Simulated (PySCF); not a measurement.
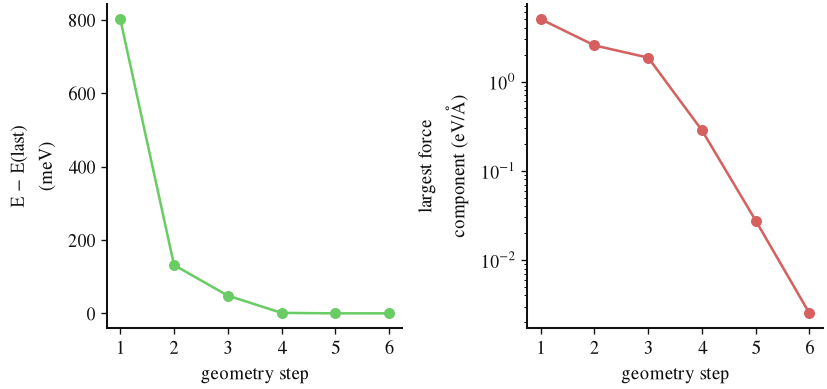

History of a geometry optimisation. WS2 molecule; RKS-based PBE0, W def2-TZVP with ECP60, S def2-TZVP; non-relativistic Hamiltonian with scalar-relativistic core potentials; density fitting in PySCF 2.14.0. The start has point group C2v, which is kept. A held symmetry can leave a saddle point.

The optimisation met its thresholds at geometry 6, counting the start as the first. The energy fell by about 800 meV from the first step to the last. The largest force component goes from about 5 eV/Å at the start to 2.5 × 10⁻³ eV/Å at the end.

The PySCF run behind this (3 atoms in its input) needed 8.8 s (wall time) on 4 threads (processor not recorded).
